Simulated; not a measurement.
## Simulated STM of H2CO on Ru(0001), hcp site

Aim: Tersoff-Hamann images and vacuum spectra of H2CO on Ru(0001), hcp site.

Main program and level: unnamed code; plane-wave DFT, PBE-D3(BJ), built-in PAW, in the first sound run; inputs show where later runs differ.

**1. The starting structure**

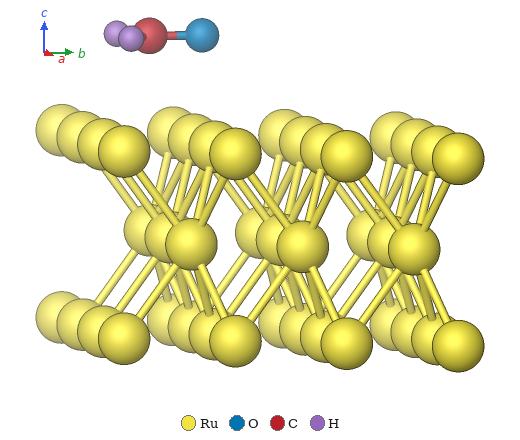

The starting structure, seen from the side, with the c axis up (ruthenium yellow, oxygen blue, carbon red, hydrogen purple). Bonds to atoms that aren't drawn are left out. Some periodic images of atoms are drawn too.

The cell holds 31 atoms: 27 Ru, 1 O, 1 C and 2 H. Its edges and angles: a = 8.100 Å, b = 8.100 Å, c = 23.577 Å, α = 90.0°, β = 90.0°, γ = 60.0°. Vacuum lies along c.

**2. Relaxing the slab**

The structure is relaxed first, because levels and dipoles at a surface follow the positions of the outer atoms.

The input, input.yaml:

```yaml
crystal:
  lattice:
    - [8.1, 0.0, 0.0]
    - [4.05, 7.0148057707, 0.0]
    - [0.0, 0.0, 23.5768]
  atoms:
    - { symbol: Ru, position: [0.0, 0.0, 0.3605239049] }
    - { symbol: Ru, position: [0.0, 0.33333333, 0.3605239049] }
    - { symbol: Ru, position: [0.0, 0.66666667, 0.3605239049] }
    - { symbol: Ru, position: [0.33333333, 0.0, 0.3605239049] }
    - { symbol: Ru, position: [0.33333333, 0.33333333, 0.3605239049] }
    - { symbol: Ru, position: [0.33333333, 0.66666667, 0.3605239049] }
    - { symbol: Ru, position: [0.66666667, 0.0, 0.3605239049] }
    - { symbol: Ru, position: [0.66666667, 0.33333333, 0.3605239049] }
    - { symbol: Ru, position: [0.66666667, 0.66666667, 0.3605239049] }
    - { symbol: Ru, position: [0.22222222, 0.22222222, 0.4512232364] }
    - { symbol: Ru, position: [0.22222222, 0.55555556, 0.4512232364] }
    - { symbol: Ru, position: [0.22222222, 0.88888889, 0.4512232364] }
    - { symbol: Ru, position: [0.55555556, 0.22222222, 0.4512232364] }
    - { symbol: Ru, position: [0.55555556, 0.55555556, 0.4512232364] }
    - { symbol: Ru, position: [0.55555556, 0.88888889, 0.4512232364] }
    - { symbol: Ru, position: [0.88888889, 0.22222222, 0.4512232364] }
    - { symbol: Ru, position: [0.88888889, 0.55555556, 0.4512232364] }
    - { symbol: Ru, position: [0.88888889, 0.88888889, 0.4512232364] }
    - { symbol: Ru, position: [0.0, 0.0, 0.5419225679] }
    - { symbol: Ru, position: [0.0, 0.33333333, 0.5419225679] }
    - { symbol: Ru, position: [0.0, 0.66666667, 0.5419225679] }
    - { symbol: Ru, position: [0.33333333, 0.0, 0.5419225679] }
    - { symbol: Ru, position: [0.33333333, 0.33333333, 0.5419225679] }
    - { symbol: Ru, position: [0.33333333, 0.66666667, 0.5419225679] }
    - { symbol: Ru, position: [0.66666667, 0.0, 0.5419225679] }
    - { symbol: Ru, position: [0.66666667, 0.33333333, 0.5419225679] }
    - { symbol: Ru, position: [0.66666667, 0.66666667, 0.5419225679] }
    - { symbol: O, position: [0.1360572385, 0.3945521897, 0.6394760951] }
    - { symbol: C, position: [0.2230243649, 0.2206179369, 0.6394760951] }
    - { symbol: H, position: [0.1495468526, 0.1368593812, 0.6394760951] }
    - { symbol: H, position: [0.3802604329, 0.1368593812, 0.6394760951] }
kpoints:
  mp_grid: { grid: [4, 4, 1] }
hamiltonian:
  xc: pbe
  dispersion: d3bj
scf:
  occupations: { method: fermi_dirac, width: 0.1 }
  convergence: { dr2_threshold: 1.0e-08 }
efield:
  axis: 3
  dipole_correction: true
  ramp_position: 0.97
  ramp_width: 0.06
relax:
  f_tol: 0.015
  max_steps: 90
  constraints: [{ sites: [0, 1, 2, 3, 4, 5, 6, 7, 8] }]
output:
  write_potential: true
  write_density: true
  volumetric_format: npy
```

Command:

```bash
dft run input.yaml --threads 4 --pin off --max-ram 12288MiB --backend cpu --events-out ev --progress --plain --runs-dir out
```

Numbers of over 12 decimals in the logs are rounded to 6 here.

The program printed:

```text
Engine: dft, aarch64-unknown-linux-gnu
Pseudopotentials: kind: paw
Pseudopotential: Ru, paw, valence charge 16, recommended cutoff 420 eV (normal), Ru.paw
Pseudopotential: O, paw, valence charge 6, recommended cutoff 420 eV (normal), O.paw
Pseudopotential: C, paw, valence charge 4, recommended cutoff 420 eV (normal), C.paw
Pseudopotential: H, paw, valence charge 1, recommended cutoff 420 eV (normal), H.paw
Functional definition: PBE
  parameter kappa = 0.804
  parameter beta = 0.066725
  exchange = pbe_x(kappa = kappa, mu = beta*pi^2/3)
  correlation = pbe_c(beta = beta)
Crystal: 31 atoms, lattice volume = 1339.632 Å³
Basis set: ecut = 420 eV, 26233 PW (Γ), exchange–correlation on 120×120×320 points (8 copies of the dense FFT grid, shifted against one another)
Bands: 267, of which v1, the nominal top of the filled ones, is band 222 counted from 1 (221 counted from 0)
Symmetry: 2 space group operations
Space group: Cm (ITA 8), of the structure as read, at distance tolerance 1.1e-4 Å
k-points: 7 of 16 (time reversal used)
Non-local potential: Ru, projectors of the file, l = 0: 3, l = 1: 2, l = 2: 2, l = 3: 1
Non-local potential: O, projectors of the file, l = 0: 2, l = 1: 2, l = 2: 1
Non-local potential: C, projectors of the file, l = 0: 2, l = 1: 2, l = 2: 1
Non-local potential: H, projectors of the file, l = 0: 2, l = 1: 1
PAW form: soft (Blöchl's): semilocal exchange-correlation on the pseudo side does not see the compensation charge
PAW one-centre angular grid: Ru, 590 points (default); XC on 64 Gauss nodes
PAW one-centre angular grid: O, 110 points (default); XC on 64 Gauss nodes
PAW one-centre angular grid: C, 110 points (default); XC on 64 Gauss nodes
PAW one-centre angular grid: H, 110 points (default); XC on 64 Gauss nodes
Initial density: superposition of atomic densities (neutral atoms: chi_scale 0, normalization atom), corrected by the library's trained network
Initial wavefunctions: pseudopotential atomic-orbital guess
Functional: x = pbe(κ = 0.804, μ = 0.219515), c = pbe(β = 0.066725)
SCF iter   1: F=—  HF=-159566.943687 eV  |F-HF|=—  |Δ(HF+E_count)|=         —  Δρ=8.80e-3  dr2=3.72e0  ethr=1.77e-3  p=0.151 e·Å  D=2.04e-2 V/Å  ΔV_dip=-0.48 eV  dr2_dipole=6.93e-1  V_vac-E_F(+/−)=4.27/4.75 eV  ⟨swp⟩=8.3  Hψ=8181  notcnv=0  defer=1
efield: sawtooth ramp at fractional position 0.9700 (set: `efield.ramp_position`, or a place that a band, a saddle search or an elastic batch's reference lends), width 0.0600; the density the first Hamiltonian is built on has a dipole p = 0.151 e·Å; the dipole correction subtracts the counter field D = 2.04e-2 V/Å, which shifts the + side's vacuum level by -0.48 eV against the − side's; the planar-averaged density in the ramp window peaks in size at 9.6e-6 e/Å³
preconditioner: auto → LDOS  [metal: Δε(μ)=0.073 eV  Ē_g=4.548 eV  σ=0.100 eV  W_gap=0.18  n_scr=250 (ndim 8)  ℏωp=15.3 eV  f_vac=0.637  D(μ)=22.59/eV (n_scr^D=120)  β→1.0]
SCF iter   2: F=—  HF=-159566.895009 eV  |F-HF|=—  |Δ(HF+E_count)|=   4.87e-2  Δρ=6.48e-3  dr2=2.24e0  ethr=8.37e-4  p=0.116 e·Å  D=1.57e-2 V/Å  ΔV_dip=-0.37 eV  dr2_dipole=3.56e-1  V_vac-E_F(+/−)=4.53/4.90 eV  ⟨swp⟩=2.0  Hψ=3239  notcnv=0  defer=8
SCF iter   3: F=—  HF=-159566.815349 eV  |F-HF|=—  |Δ(HF+E_count)|=   7.97e-2  Δρ=1.15e-3  dr2=7.47e-2  ethr=5.04e-4  p=0.116 e·Å  D=1.57e-2 V/Å  ΔV_dip=-0.37 eV  dr2_dipole=1.50e-2  V_vac-E_F(+/−)=4.57/4.94 eV  ⟨swp⟩=2.0  Hψ=1978  notcnv=0  defer=8
SCF iter   4: F=—  HF=-159566.819204 eV  |F-HF|=—  |Δ(HF+E_count)|=   3.86e-3  Δρ=4.60e-4  dr2=6.17e-3  ethr=1.68e-5  p=0.115 e·Å  D=1.55e-2 V/Å  ΔV_dip=-0.37 eV  dr2_dipole=8.15e-5  V_vac-E_F(+/−)=4.61/4.98 eV  ⟨swp⟩=2.0  Hψ=2364  notcnv=0  defer=8
SCF iter   5: F=—  HF=-159566.819004 eV  |F-HF|=—  |Δ(HF+E_count)|=   1.99e-4  Δρ=1.23e-4  dr2=8.46e-4  ethr=1.39e-6  p=0.113 e·Å  D=1.53e-2 V/Å  ΔV_dip=-0.36 eV  dr2_dipole=9.22e-5  V_vac-E_F(+/−)=4.63/4.99 eV  ⟨swp⟩=2.0  Hψ=2768  notcnv=0  defer=8
SCF iter   6: F=—  HF=-159566.819067 eV  |F-HF|=—  |Δ(HF+E_count)|=   6.21e-5  Δρ=5.30e-5  dr2=1.27e-4  ethr=1.90e-7  p=0.114 e·Å  D=1.53e-2 V/Å  ΔV_dip=-0.36 eV  dr2_dipole=6.13e-6  V_vac-E_F(+/−)=4.64/5.00 eV  ⟨swp⟩=2.0  Hψ=2722  notcnv=0  defer=8
SCF iter   7: F=—  HF=-159566.819084 eV  |F-HF|=—  |Δ(HF+E_count)|=   1.74e-5  Δρ=2.26e-5  dr2=1.90e-5  ethr=2.87e-8  p=0.114 e·Å  D=1.53e-2 V/Å  ΔV_dip=-0.36 eV  dr2_dipole=1.72e-7  V_vac-E_F(+/−)=4.64/5.00 eV  ⟨swp⟩=2.3  Hψ=2770  notcnv=0  defer=8
SCF iter   8: F=—  HF=-159566.820242 eV  |F-HF|=—  |Δ(HF+E_count)|=   1.16e-3  Δρ=9.52e-6  dr2=2.86e-6  ethr=4.27e-9  p=0.114 e·Å  D=1.53e-2 V/Å  ΔV_dip=-0.36 eV  dr2_dipole=3.14e-8  V_vac-E_F(+/−)=4.64/5.00 eV  ⟨swp⟩=2.9  Hψ=3055  notcnv=0  defer=7
SCF iter   9: F=—  HF=-159566.820244 eV  |F-HF|=—  |Δ(HF+E_count)|=   2.21e-6  Δρ=3.80e-6  dr2=2.91e-7  ethr=6.44e-10  p=0.114 e·Å  D=1.53e-2 V/Å  ΔV_dip=-0.36 eV  dr2_dipole=8.33e-9  V_vac-E_F(+/−)=4.64/5.00 eV  ⟨swp⟩=2.6  Hψ=3206  notcnv=0  defer=7
SCF iter  10: F=—  HF=-159566.820245 eV  |F-HF|=—  |Δ(HF+E_count)|=   8.62e-7  Δρ=1.24e-6  dr2=2.36e-8  ethr=6.55e-11  p=0.114 e·Å  D=1.54e-2 V/Å  ΔV_dip=-0.36 eV  dr2_dipole=3.35e-10  V_vac-E_F(+/−)=4.64/5.00 eV  ⟨swp⟩=3.0  Hψ=3683  notcnv=0  defer=7
SCF iter  11: F=-159566.820246 eV  HF=-159566.820246 eV  |F-HF|=3.00e-8  |Δ(HF+E_count)|=   3.22e-7  Δρ=4.48e-7  dr2=4.32e-9  ethr=2.25e-12  p=0.114 e·Å  D=1.53e-2 V/Å  ΔV_dip=-0.36 eV  dr2_dipole=4.69e-11  V_vac-E_F(+/−)=4.64/5.00 eV  ⟨swp⟩=10.0  Hψ=13569  notcnv=0
SCF 1 converged in 11 iterations: F = -159566.820246 eV  dr2 = 4.32e-9
  greatest PAW one-centre occupation: 0.998 electrons in one spin orbital (limit 2), on the Ru atom at site 20 (counted from 0), in its partial waves of l = 0
relax step   1: F+E_penalty+E_count = -159566.82024556 eV  Δ(F+E_penalty+E_count) = +0.000e0 eV  max|allowed force component| = 2.451e0 eV/Å  Δτ_max = 0.0000 Å  (11 SCF iters, accepted)
Initial density: handed on by an earlier stage of this run
Initial wavefunctions: those handed on with the density
iter 1 solved again at ethr=3.03e-3 eV; its pass at ethr=3.10e-3 eV (dr2=1.34e1 eV) is discarded
SCF iter   1: F=—  HF=-159567.712956 eV  |F-HF|=—  |Δ(HF+E_count)|=         —  Δρ=1.57e-2  dr2=1.33e1  ethr=3.03e-3  p=0.114 e·Å  D=1.53e-2 V/Å  ΔV_dip=-0.36 eV  dr2_dipole=2.42e0  V_vac-E_F(+/−)=4.59/4.95 eV  ⟨swp⟩=1.0  Hψ=7498  notcnv=0
[...]
SCF iter   4: F=—  HF=-159568.507711 eV  |F-HF|=—  |Δ(HF+E_count)|=   1.19e-3  Δρ=2.89e-6  dr2=1.66e-7  ethr=7.17e-10  p=0.086 e·Å  D=1.16e-2 V/Å  ΔV_dip=-0.27 eV  dr2_dipole=1.45e-9  V_vac-E_F(+/−)=4.72/5.00 eV  ⟨swp⟩=3.3  Hψ=3323  notcnv=0  defer=8
SCF iter   5: F=—  HF=-159568.507711 eV  |F-HF|=—  |Δ(HF+E_count)|=   1.45e-7  Δρ=7.81e-7  dr2=1.70e-8  ethr=3.74e-11  p=0.086 e·Å  D=1.16e-2 V/Å  ΔV_dip=-0.27 eV  dr2_dipole=7.68e-10  V_vac-E_F(+/−)=4.72/5.00 eV  ⟨swp⟩=2.3  Hψ=2916  notcnv=0  defer=8
SCF iter   6: F=-159568.507711 eV  HF=-159568.507711 eV  |F-HF|=6.15e-8  |Δ(HF+E_count)|=   8.16e-8  Δρ=2.65e-7  dr2=1.43e-9  ethr=2.25e-12  p=0.086 e·Å  D=1.16e-2 V/Å  ΔV_dip=-0.27 eV  dr2_dipole=4.95e-11  V_vac-E_F(+/−)=4.72/5.00 eV  ⟨swp⟩=9.7  Hψ=12797  notcnv=0
SCF 12 converged in 6 iterations: F = -159568.507711 eV  dr2 = 1.43e-9
relax step  12: F+E_penalty+E_count = -159568.50771089 eV  Δ(F+E_penalty+E_count) = -5.467e-5 eV  max|allowed force component| = 1.563e-3 eV/Å  Δτ_max = 0.0021 Å  (6 SCF iters, accepted)
NSCF: frozen V_eff on 7 k-points
the band table was solved once a step of the walk had ended and its energy, with any forces and stress, was formed, with the checks that follow a solve (6458 applications of the Hamiltonian). They found nothing against the state; the energy, forces and stress were not computed again (output.eigenvalues in the input reference)
WARN: The output density's exchange-correlation potential varies sharply where the density is thin. Do not read a vacuum level from v_tot or v_xc, or from such a field of the output density. On a cell that repeats whose density bears no net charge and no dipole along the vacuum's axis use v_es (v_loc + v_h of the components); under efield.dipole_correction with no amplitude use v_es + v_field, which holds any externa [...]
SCF converged after 6 iterations
Free energy (F): -159568.507711 eV
Harris-Foulkes:  -159568.507711 eV  (|F-HF|=6.15e-8)
Internal energy: -159567.766825 eV  (E = F + TS)
E sigma→0 (E₀):  -159568.137268 eV
Entropy (-TS):   -0.740886 eV (-23.900 meV/atom)
Fermi energy:    3.159776 eV
Dipole field:    D = 0.011610 V/Å  (p = 0.085951 e·Å, saw-weighted, corrected)
Work function:   Φ+ = 4.7242 eV   Φ− = 4.9980 eV
Levels:          The Fermi level and band energies are counted from a zero that moves with the ramp; work functions are not
--- Per-component energies (eV) ---
  E_band       = -10261.048664
  E_kinetic    = 14162.086051
  E_local      = -696275.303398  (includes V_loc(G=0)·N_el)
  E_nonlocal   = 9357.764410
  E_hartree    = 337567.388918
  E_xc         = -5264.216066
  E_vxc        = -6607.424316  (∫ρ·V_xc dr)
  E_paw        = -93704.017863  (= ΣΔE_a)
  E_vpaw       = -6038.658151  (= ΣTr[D̂ρ^β])
  E_aug_tail   = -0.005395  (compensation charges beyond the density's cutoff)
  E_efield     = 0.000499  (sawtooth field / dipole correction)
  E_vefield    = 5.714736  (∫n·V_field dr)
  E_ewald      = 274600.109212
  E_disp       = -11.573192  (pairwise vdW)
  E_smearing   = -0.740886  (= −TS)
  E_closure    = -0.000000  (closes the sum)
  Σ components = -159568.507711   (vs F -159568.507711, Δ=0.00e0)
--- Forces (eV/Å), atoms counted from 1 ---
  atom   1  Ru     0.02471979     0.01510410    -0.10726795
  atom   2  Ru     0.06228934    -0.02217433     0.10314046
  atom   3  Ru    -0.00000000    -0.06401425    -0.05123949
  atom   4  Ru     0.00000000     0.05853605     0.05013149
  atom   5  Ru    -0.06228934    -0.02217433     0.10314046
  atom   6  Ru    -0.09587329     0.04414788    -0.02052162
  atom   7  Ru    -0.02471979     0.01510410    -0.10726795
  atom   8  Ru     0.00000000    -0.06888391     0.05213353
  atom   9  Ru     0.09587329     0.04414788    -0.02052162
  atom  10  Ru    -0.00000000     0.00034849     0.00013487
  atom  11  Ru    -0.00061783    -0.00058003     0.00047255
  atom  12  Ru     0.00000406    -0.00092864     0.00016773
  atom  13  Ru     0.00048269    -0.00032747     0.00011840
  atom  14  Ru    -0.00000000    -0.00061490     0.00003145
  atom  15  Ru    -0.00000406    -0.00092864     0.00016773
  atom  16  Ru    -0.00048269    -0.00032747     0.00011840
  atom  17  Ru     0.00061783    -0.00058003     0.00047255
  atom  18  Ru    -0.00000000     0.00037764    -0.00008197
  atom  19  Ru    -0.00032434     0.00066626    -0.00082844
  atom  20  Ru     0.00038185    -0.00002698    -0.00093189
  atom  21  Ru     0.00000000    -0.00046541    -0.00037204
  atom  22  Ru    -0.00000000     0.00079783     0.00018443
  atom  23  Ru    -0.00038185    -0.00002698    -0.00093189
  atom  24  Ru    -0.00011602     0.00030116    -0.00028036
  atom  25  Ru     0.00032434     0.00066626    -0.00082844
  atom  26  Ru     0.00000000     0.00066541     0.00054417
  atom  27  Ru     0.00011602     0.00030116    -0.00028036
  atom  28  O     -0.00000000     0.00156252     0.00029558
  atom  29  C      0.00000000     0.00004352     0.00113134
  atom  30  H     -0.00105495    -0.00035970    -0.00050900
  atom  31  H      0.00105495    -0.00035970    -0.00050900
  max |Σ_I F_I| component: 1.31e-5 eV/Å
--- Band table (eV; the first three rows and the last of 7) ---
  k-point 0: bands = [... 218 lower, 3.4303, 3.4330, 3.4521, 3.4616, 3.5189, 3.5253, 3.5528, 3.5631, ... 41 higher]
  k-point 1: bands = [... 218 lower, 2.8519, 2.9017, 3.0097, 3.2862, 3.3889, 3.4394, 3.4430, 3.4770, ... 41 higher]
  k-point 2: bands = [... 218 lower, 2.6641, 2.8102, 3.0907, 3.1679, 3.1923, 3.3301, 3.4005, 3.4455, ... 41 higher]
  k-point 6: bands = [... 218 lower, 2.7536, 2.7628, 2.7708, 2.9138, 3.1016, 3.1571, 3.2374, 3.3206, ... 41 higher]
--- Relaxed structure (12 steps of the walk, 12 accepted, 0 SCFs on fresh bases) ---
  F+E_penalty+E_count = -159568.50771089 eV   max|allowed force component| = 1.563e-3 eV/Å
  atoms:
    - { symbol: Ru, position: [-1.66666673070164e-9, 0.0, 0.360524] }
    - { symbol: Ru, position: [3.3333333038232382e-9, 0.333333, 0.360524] }
    - { symbol: Ru, position: [-1.6666667490561338e-9, 0.666667, 0.360524] }
    - { symbol: Ru, position: [0.333333, 0.0, 0.360524] }
    - { symbol: Ru, position: [0.333333, 0.333333, 0.360524] }
    - { symbol: Ru, position: [0.333333, 0.666667, 0.360524] }
    - { symbol: Ru, position: [0.666667, 0.0, 0.360524] }
    - { symbol: Ru, position: [0.666667, 0.333333, 0.360524] }
    - { symbol: Ru, position: [0.666667, 0.666667, 0.360524] }
    - { symbol: Ru, position: [0.222505, 0.221656, 0.447866] }
    - { symbol: Ru, position: [0.222792, 0.555726, 0.448562] }
    - { symbol: Ru, position: [0.221844, 0.888320, 0.447630] }
    - { symbol: Ru, position: [0.555456, 0.223820, 0.448553] }
    - { symbol: Ru, position: [0.555298, 0.556070, 0.448209] }
    - { symbol: Ru, position: [0.556502, 0.888320, 0.447630] }
    - { symbol: Ru, position: [0.887390, 0.223820, 0.448553] }
    - { symbol: Ru, position: [0.888149, 0.555726, 0.448562] }
    - { symbol: Ru, position: [0.888329, 0.890009, 0.449002] }
    - { symbol: Ru, position: [-0.00219388, -0.000317847, 0.535869] }
    - { symbol: Ru, position: [0.00181097, 0.336350, 0.537197] }
    - { symbol: Ru, position: [-0.00375598, 0.674179, 0.535452] }
    - { symbol: Ru, position: [0.334415, -0.0021627, 0.536999] }
    - { symbol: Ru, position: [0.328505, 0.336350, 0.537197] }
    - { symbol: Ru, position: [0.334108, 0.667496, 0.536027] }
    - { symbol: Ru, position: [0.669178, -0.000317847, 0.535869] }
    - { symbol: Ru, position: [0.665599, 0.335469, 0.536357] }
    - { symbol: Ru, position: [0.665062, 0.667496, 0.536027] }
    - { symbol: O, position: [0.177575, 0.311516, 0.609253] }
    - { symbol: C, position: [0.276295, 0.114077, 0.620606] }
    - { symbol: H, position: [0.185049, 0.071880, 0.643694] }
    - { symbol: H, position: [0.409738, 0.071880, 0.643694] }
```

Run time: 17 min. Hardware: 4 threads of Arm Neoverse V2, shared host; peak memory 6.8 GiB.

This run has no spin polarisation, although Ru can carry a moment.

Step by step:

```tsv
step	energy less that of the first step (eV)	largest force component (eV/Å)
1	0.0000	2.4509
2	-0.4217	2.5372
3	-0.7931	0.7106
4	-0.9726	0.7365
5	-1.2173	1.3986
6	-1.4797	1.6258
7	-1.5977	0.6374
8	-1.6441	1.0776
9	-1.6758	0.3794
10	-1.6869	0.1233
11	-1.6874	0.0325
12	-1.6875	0.0016
```

The run keeps the 2 symmetry operations that it works with, so distortions that break them were not tested.

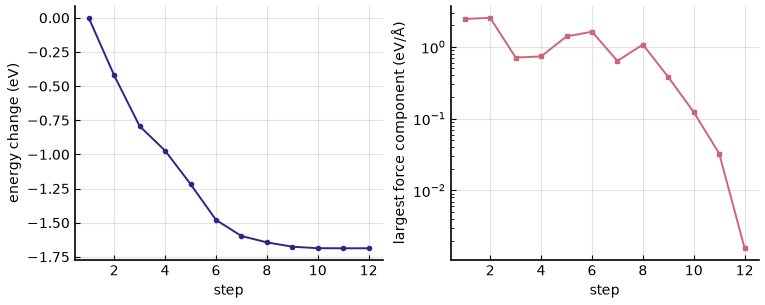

Energy and largest force along the relaxation.

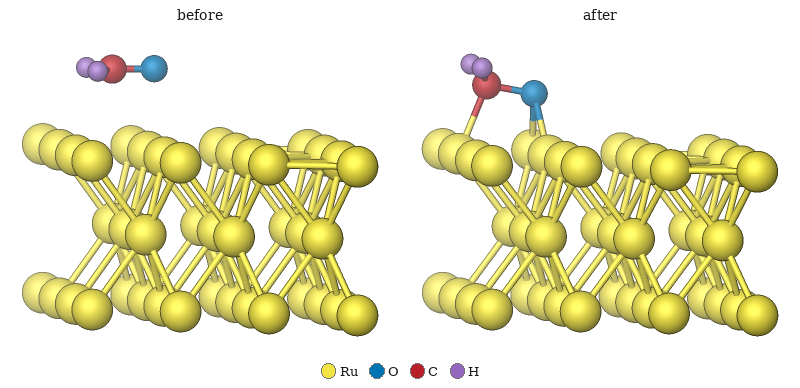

Before and after, at one scale. Bonds to atoms that aren't drawn are left out.

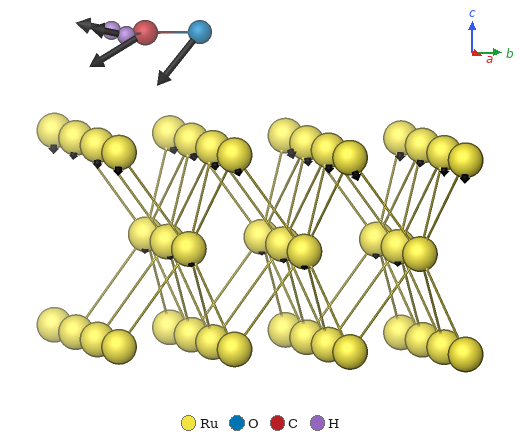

Displacements in the relaxation, exaggerated; the longest in the cell stands for 0.92 Å. Bonds to atoms that aren't drawn are left out. Some periodic images of atoms are drawn too.

The atoms that moved most (Å):

```tsv
atom	dx	dy	dz	length
O28	0.000	-0.582	-0.713	0.920
C29	0.000	-0.747	-0.445	0.870
H30	0.024	-0.456	0.099	0.467
H31	-0.024	-0.456	0.099	0.467
Ru21	0.000	0.053	-0.153	0.161
Ru19	-0.019	-0.002	-0.143	0.144
Ru25	0.019	-0.002	-0.143	0.144
Ru27	-0.010	0.006	-0.139	0.139
```

Numbers from this step:

```
energy at zero smearing        : -159568.1373 eV
work function, upper face      : 4.724 eV
work function, lower face      : 4.998 eV
dipole along the normal        : 0.08595 e·Å
step between the vacuum levels : -0.2737 eV
```

The relaxation took 12 steps and lowered the energy by 1.7 eV; the largest force on the free atoms ends at 0.0016 eV/Å.

The work function of the upper face is 4.72 eV.

(Part 1 of 3 ends here.)

[Logs are printed without paths, hosts, clocks, repeated set-up lines and the standing remarks that a program may print on its own settings, such as how far it seeks lower states.]

[Hosts, paths, dates, database ids (printed as entryN), source tags and the programs' standing remarks are cut or masked in the printed files.]
